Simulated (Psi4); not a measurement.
Run report: C2H3O (charge +1), energy and gradient calculation

The run: energy and gradient calculation of C2H3O, charge +1, multiplicity 3, SMILES CC#[O+]. Method and program: HF/def2-TZVP, UHF (Psi4 1.11).

The geometry is that of the parent species in another charge or spin state. The geometry comes from this level: PBE0-D4/def2-TZVP.

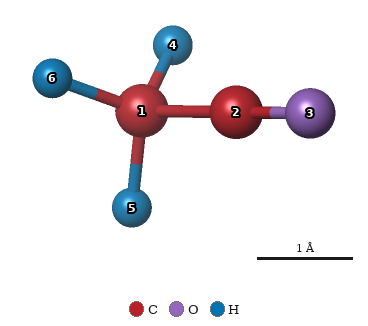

**Figure 1.** The input geometry (ball-and-stick view, seen at a tilt; atoms are numbered from 1 in the order of the input). Bond lengths as drawn: C–C 1.42 Å, C–H 1.10 Å and C–O 1.11 Å.

Input file (run_ase.py):
```python
import numpy as np
from ase.calculators.psi4 import Psi4
from ase.io import read

a = read('c2h3o.xyz')
calc = Psi4(atoms=a, method='hf', basis='def2-TZVP', memory='1600MB', num_threads=1, charge=1, multiplicity=3, label='calc', reference='uhf')
calc.psi4.set_options({'puream': True, 'e_convergence': 1e-09, 'd_convergence': 1e-06, 'scf_type': 'pk', 'maxiter': 150, 'level_shift': 0.3, 'level_shift_cutoff': 1e-09})
a.calc = calc

forces = a.get_forces()
print(f'energy: {a.get_potential_energy():.6f} eV')
print('forces / eV A^-1')
print(np.round(forces, 5))
```

File c2h3o.xyz:
```
6
C2H3O
C     -0.321600     0.308400    -0.192600
C      0.617700    -0.592600     0.370000
O      1.353900    -1.298000     0.810700
H     -0.073700     0.447100    -1.253200
H     -1.324100    -0.126000    -0.083500
H     -0.252100     1.261200     0.348500
```

Machine: 1 thread of Intel Xeon (Granite Rapids), 12 GiB of memory available, shared host.

Run as:
```bash
python run_ase.py
```

What the program printed:
```
gradient() will perform analytic gradient computation.

   => Loading Basis Set <=

    Name: DEF2-TZVP
    Role: ORBITAL
    Keyword: BASIS

         ---------------------------------------------------------
                                   SCF
                              UHF Reference
                        1 Threads,   1525 MiB Core
         ---------------------------------------------------------

  ==> Geometry <==

    Molecular point group: c1
    Full point group: C1

    Geometry (in Angstrom), charge = 1, multiplicity = 3:

       Center              X                  Y                   Z               Mass
    ------------   -----------------  -----------------  -----------------  -----------------
         C           -0.868945089811     0.833224796479    -0.520365513266    12.000000000000
         C            0.070354910189    -0.067775203521     0.042234486734    12.000000000000
         O            0.806554910189    -0.773175203521     0.482934486734    15.994914619570
         H           -0.621045089811     0.971924796479    -1.580965513266     1.007825032230
         H           -1.871445089811     0.398824796479    -0.411265513266     1.007825032230
         H           -0.799445089811     1.786024796479     0.020734486734     1.007825032230

  Running in c1 symmetry.

  Rotational constants: A =      5.13074  B =      0.30982  C =      0.30982 [cm^-1]
  Rotational constants: A = 153815.79850  B =   9288.11035  C =   9288.09773 [MHz]
  Nuclear repulsion =   64.708135160100070

  Charge       = 1
  Multiplicity = 3
  Electrons    = 22
  Nalpha       = 12
  Nbeta        = 10

  ==> Algorithm <==

  SCF Algorithm Type is PK.
  DIIS enabled.
  MOM disabled.
  Fractional occupation disabled.
  Guess Type is SAD.
  Energy threshold   = 1.00e-09
  Density threshold  = 1.00e-06
  Integral threshold = 1.00e-12

  ==> Primary Basis <==

  Basis Set: DEF2-TZVP
    Blend: DEF2-TZVP
    Number of shells: 45
    Number of basis functions: 111
    Number of Cartesian functions: 126
    Spherical Harmonics?: true
    Max angular momentum: 3

  ==> Integral Setup <==

  Using in-core PK algorithm.
   Calculation information:
      Number of atoms:                   6
      Number of AO shells:              45
      Number of primitives:             78
      Number of atomic orbitals:       126
      Number of basis functions:       111

      Integral cutoff                 1.00e-12
      Number of threads:                 1

  Performing in-core PK
  Using 38644872 doubles for integral storage.
  We computed 513318 shell quartets total.
  Whereas there are 536130 unique shell quartets.

  ==> DiskJK: Disk-Based J/K Matrices <==

    J tasked:                  Yes
    K tasked:                  Yes
    wK tasked:                  No
    Memory [MiB]:             1144
    Schwarz Cutoff:          1E-12

  Minimum eigenvalue in the overlap matrix is 1.4311702810E-04.
  Reciprocal condition number of the overlap matrix is 1.9695969193E-05.
    Using symmetric orthogonalization.

  ==> Pre-Iterations <==

  SCF Guess: Superposition of Atomic Densities via on-the-fly atomic UHF (no occupation information).

   -------------------------
    Irrep   Nso     Nmo
   -------------------------
     A        111     111
   -------------------------
    Total     111     111
   -------------------------

  ==> Iterations <==

                        Total Energy        Delta E     RMS |[F,P]|

   @UHF iter SAD:  -151.68484559532470   -1.51685e+02   0.00000e+00
   @UHF iter   1:  -151.71350822262508   -2.86626e-02   2.90265e-03 ADIIS/DIIS/SHIFT
   @UHF iter   2:  -151.77885432285643   -6.53461e-02   1.42397e-03 ADIIS/DIIS/SHIFT
   @UHF iter   3:  -151.79570923002402   -1.68549e-02   6.70112e-04 ADIIS/DIIS/SHIFT
   @UHF iter   4:  -151.80551698626448   -9.80776e-03   4.65434e-04 ADIIS/DIIS/SHIFT
   @UHF iter   5:  -151.81309953418526   -7.58255e-03   4.03092e-04 ADIIS/DIIS/SHIFT
   @UHF iter   6:  -151.82052575789709   -7.42622e-03   3.71191e-04 ADIIS/DIIS/SHIFT
   @UHF iter   7:  -151.82893046359996   -8.40471e-03   3.36933e-04 ADIIS/DIIS/SHIFT
   @UHF iter   8:  -151.83654144398008   -7.61098e-03   2.94781e-04 ADIIS/DIIS/SHIFT
   @UHF iter   9:  -151.84482215350920   -8.28071e-03   3.23048e-04 ADIIS/DIIS/SHIFT
   @UHF iter  10:  -151.84677552841006   -1.95337e-03   1.81729e-04 ADIIS/DIIS/SHIFT
   @UHF iter  11:  -151.84807110861968   -1.29558e-03   1.83817e-04 ADIIS/DIIS/SHIFT
   @UHF iter  12:  -151.84870929081461   -6.38182e-04   1.94447e-04 ADIIS/DIIS/SHIFT
   @UHF iter  13:  -151.84920476220435   -4.95471e-04   1.79546e-04 ADIIS/DIIS/SHIFT
   @UHF iter  14:  -151.84889637660936    3.08386e-04   2.41405e-04 ADIIS/DIIS/SHIFT
   @UHF iter  15:  -151.84832280364844    5.73573e-04   2.42306e-04 ADIIS/DIIS/SHIFT
   @UHF iter  16:  -151.84802728797692    2.95516e-04   2.41839e-04 ADIIS/DIIS/SHIFT
   @UHF iter  17:  -151.84768280733624    3.44481e-04   2.39035e-04 ADIIS/DIIS/SHIFT
   @UHF iter  18:  -151.84744760458076    2.35203e-04   2.42386e-04 ADIIS/DIIS/SHIFT
   @UHF iter  19:  -151.84775119630365   -3.03592e-04   1.67207e-04 ADIIS/DIIS/SHIFT
   @UHF iter  20:  -151.84752256060162    2.28636e-04   1.59033e-04 ADIIS/DIIS/SHIFT
   @UHF iter  21:  -151.84594190430306    1.58066e-03   1.60375e-04 ADIIS/DIIS/SHIFT
   @UHF iter  22:  -151.84498964243159    9.52262e-04   1.43378e-04 ADIIS/DIIS/SHIFT
   @UHF iter  23:  -151.84308714818846    1.90249e-03   1.47195e-04 ADIIS/DIIS/SHIFT
   @UHF iter  24:  -151.84261483071765    4.72317e-04   9.66762e-05 DIIS/SHIFT
   @UHF iter  25:  -151.84247975220489    1.35079e-04   5.05548e-05 DIIS/SHIFT
   @UHF iter  26:  -151.84242776597955    5.19862e-05   3.91091e-05 DIIS/SHIFT
   @UHF iter  27:  -151.84243251461325   -4.74863e-06   1.59116e-05 DIIS/SHIFT
   @UHF iter  28:  -151.84243298013058   -4.65517e-07   7.46220e-06 DIIS/SHIFT
   @UHF iter  29:  -151.84243325912769   -2.78997e-07   3.77424e-06 DIIS/SHIFT
   @UHF iter  30:  -151.84243346817874   -2.09051e-07   1.57098e-06 DIIS/SHIFT
   @UHF iter  31:  -151.84243351315473   -4.49760e-08   8.89775e-07 DIIS/SHIFT
   @UHF iter  32:  -151.84243353142867   -1.82739e-08   4.41419e-07 DIIS/SHIFT
   @UHF iter  33:  -151.84243353729482   -5.86616e-09   2.60400e-07 DIIS/SHIFT
   @UHF iter  34:  -151.84243353988870   -2.59388e-09   1.49918e-07 DIIS/SHIFT
   @UHF iter  35:  -151.84243354083677   -9.48063e-10   8.56394e-08 DIIS/SHIFT
  Energy and wave function converged.

  ==> Post-Iterations <==

   @Spin Contamination Metric:   2.241506817E-02
   @S^2 Expected:                2.000000000E+00
   @S^2 Observed:                2.022415068E+00
   @S   Expected:                1.000000000E+00
   @S   Observed:                1.000000000E+00

    Orbital Energies [Eh]
    ---------------------

    Alpha Occupied:

       1A    -21.024147     2A    -11.658038     3A    -11.520346
       4A     -1.938616     5A     -1.330751     6A     -1.143094
       7A     -1.094402     8A     -1.090686     9A     -0.953851
      10A     -0.862459    11A     -0.851531    12A     -0.584718

    Alpha Virtual:

      13A      0.130540    14A      0.215476    15A      0.308160
      16A      0.316498    17A      0.322985    18A      0.352489
      19A      0.395513    20A      0.407876    21A      0.442052
      22A      0.444597    23A      0.458048    24A      0.567691
      25A      0.621271    26A      0.697666    27A      0.702405
      28A      0.705716    29A      0.722101    30A      0.725678
      31A      0.806966    32A      0.819034    33A      0.820228
      34A      0.951897    35A      0.973517    36A      0.973960
      37A      1.093636    38A      1.203253    39A      1.203907
      40A      1.390030    41A      1.436876    42A      1.444308
      43A      1.513317    44A      1.578192    45A      1.645467
      46A      1.663169    47A      1.727912    48A      1.729832
      49A      1.812766    50A      1.817426    51A      1.917163
      52A      1.924050    53A      2.032500    54A      2.233969
      55A      2.257389    56A      2.328131    57A      2.338795
      58A      2.409894    59A      2.542601    60A      2.643195
      61A      2.645275    62A      2.700232    63A      2.714210
      64A      2.756446    65A      2.792151    66A      2.799027
      67A      2.861873    68A      2.862078    69A      3.055192
      70A      3.115864    71A      3.124886    72A      3.146526
      73A      3.151703    74A      3.237210    75A      3.251972
      76A      3.253211    77A      3.364241    78A      3.463463
      79A      3.473608    80A      3.524233    81A      3.538227
      82A      3.647701    83A      3.748235    84A      3.870065
      85A      4.014705    86A      4.022719    87A      4.119095
      88A      4.139989    89A      4.172640    90A      4.377605
      91A      4.395234    92A      4.745526    93A      4.916186
      94A      4.934995    95A      4.966062    96A      5.452885
      97A      5.454113    98A      5.686865    99A      5.994445
     100A      5.996123   101A      6.674503   102A      6.674595
     103A      6.960345   104A      7.014944   105A      7.159433
     106A      7.161754   107A      7.211255   108A      7.740274
     109A     23.521798   110A     24.440999   111A     45.471225

    Beta Occupied:

       1A    -20.980117     2A    -11.630408     3A    -11.524381
       4A     -1.780203     5A     -1.303213     6A     -1.066441
       7A     -0.939815     8A     -0.917147     9A     -0.844658
      10A     -0.820244

    Beta Virtual:

      11A     -0.090862    12A      0.223887    13A      0.227429
      14A      0.255953    15A      0.313860    16A      0.325930
      17A      0.326911    18A      0.366989    19A      0.424049
      20A      0.429538    21A      0.455275    22A      0.462768
      23A      0.468267    24A      0.599029    25A      0.625645
      26A      0.706285    27A      0.708989    28A      0.714901
      29A      0.769009    30A      0.794421    31A      0.816054
      32A      0.865439    33A      0.866949    34A      0.972766
      35A      0.993541    36A      1.001479    37A      1.114013
      38A      1.213198    39A      1.215009    40A      1.407506
      41A      1.474581    42A      1.490923    43A      1.542851
      44A      1.597045    45A      1.692140    46A      1.726621
      47A      1.785243    48A      1.788149    49A      1.813809
      50A      1.827137    51A      1.941491    52A      1.947016
      53A      2.040678    54A      2.276256    55A      2.281079
      56A      2.356928    57A      2.360826    58A      2.420223
      59A      2.563677    60A      2.656824    61A      2.657119
      62A      2.719038    63A      2.737089    64A      2.775209
      65A      2.802305    66A      2.809110    67A      2.903500
      68A      2.905493    69A      3.057147    70A      3.136592
      71A      3.151689    72A      3.209145    73A      3.209607
      74A      3.264936    75A      3.303255    76A      3.305857
      77A      3.388450    78A      3.478649    79A      3.493452
      80A      3.560561    81A      3.562800    82A      3.671696
      83A      3.750104    84A      3.884766    85A      4.029358
      86A      4.037770    87A      4.138072    88A      4.159104
      89A      4.189209    90A      4.390320    91A      4.409455
      92A      4.755549    93A      4.924965    94A      4.948852
      95A      4.974023    96A      5.517430    97A      5.518514
      98A      5.711980    99A      6.044508   100A      6.045451
     101A      6.778904   102A      6.779092   103A      7.008223
     104A      7.045151   105A      7.198284   106A      7.225095
     107A      7.246475   108A      7.761861   109A     23.519384
     110A     24.458309   111A     45.496378

    Final Occupation by Irrep:
              A
    DOCC [    10 ]
    SOCC [     2 ]
    NA   [    12 ]
    NB   [    10 ]

  @UHF Final Energy:  -151.84243354083677

   => Energetics <=

    Nuclear Repulsion Energy =             64.7081351601000705
    One-Electron Energy =                -327.2418693132418070
    Two-Electron Energy =                 110.6913006123049712
    Total Energy =                       -151.8424335408367369

  UHF NO Occupations:
  HONO-2 :   10  A 1.9947344
  HONO-1 :   11  A 1.0000000
  HONO-0 :   12  A 1.0000000
  LUNO+0 :   13  A 0.0052656
  LUNO+1 :   14  A 0.0021792
  LUNO+2 :   15  A 0.0012906
  LUNO+3 :   16  A 0.0011583

Computation Completed

Properties will be evaluated at   0.000000,   0.000000,   0.000000 [a0]

Properties computed using the SCF density matrix

 Multipole Moments:

 ------------------------------------------------------------------------------------
     Multipole            Electronic (a.u.)      Nuclear  (a.u.)        Total (a.u.)
 ------------------------------------------------------------------------------------

 L = 1.  Multiply by 2.5417464519 to convert [e a0] to [Debye]
 Dipole X            :          2.5819287           -3.0822134           -0.5002847
 Dipole Y            :         -2.5328565            2.9556645            0.4228080
 Dipole Z            :          1.5071164           -1.8458973           -0.3387810
 Magnitude           :                                                    0.7374442

 ------------------------------------------------------------------------------------

	total time  =          9 seconds =       0.15 minutes

         ------------------------------------------------------------
                                   SCF GRAD
         ------------------------------------------------------------

  ==> Geometry <==

    Molecular point group: c1
    Full point group: C1

    Geometry (in Angstrom), charge = 1, multiplicity = 3:

       Center              X                  Y                   Z               Mass
    ------------   -----------------  -----------------  -----------------  -----------------
         C           -0.868945089811     0.833224796479    -0.520365513266    12.000000000000
         C            0.070354910189    -0.067775203521     0.042234486734    12.000000000000
         O            0.806554910189    -0.773175203521     0.482934486734    15.994914619570
         H           -0.621045089811     0.971924796479    -1.580965513266     1.007825032230
         H           -1.871445089811     0.398824796479    -0.411265513266     1.007825032230
         H           -0.799445089811     1.786024796479     0.020734486734     1.007825032230

  Nuclear repulsion =   64.708135160100070

  ==> Basis Set <==

  Basis Set: DEF2-TZVP
    Blend: DEF2-TZVP
    Number of shells: 45
    Number of basis functions: 111
    Number of Cartesian functions: 126
    Spherical Harmonics?: true
    Max angular momentum: 3

  ==> DirectJKGrad: Integral-Direct SCF Gradients <==

    Gradient:                    1
    J tasked:                  Yes
    K tasked:                  Yes
    wK tasked:                  No
    Integrals threads:           1
    Schwarz Cutoff:          1E-12

  -Total Gradient:
     Atom            X                  Y                   Z
    ------   -----------------  -----------------  -----------------
       1        0.001502485874    -0.027398696184    -0.017547692822
       2        0.247541009136    -0.227384184895     0.155224449324
       3       -0.257132455696     0.245874952782    -0.154326969145
       4        0.003933015187     0.005221291062    -0.000759518600
       5       -0.002950575931     0.001224959973     0.007101741119
       6        0.007106521429     0.002461677262     0.010307990124

	total time  =          8 seconds =       0.13 minutes
```

Standard output:
```
energy: -4131.843074 eV
forces / eV A^-1
[[ -0.07726   1.4089    0.90234]
 [-12.72907  11.69256  -7.98196]
 [ 13.22228 -12.6434    7.93581]
 [ -0.20224  -0.26849   0.03906]
 [  0.15172  -0.06299  -0.36519]
 [ -0.36543  -0.12658  -0.53006]]
```

Results in brief:

```csv
quantity,value
outcome,converged
total energy,−151.842434 hartree
basis functions,111
largest force,19.941 eV/Å
⟨S²⟩,2.022
wall time,19 s
peak memory,0.5 GiB
```

Remarks:

Further notes kept with the run: occupations held by overlap or a lasting level shift; may not be the lowest state.
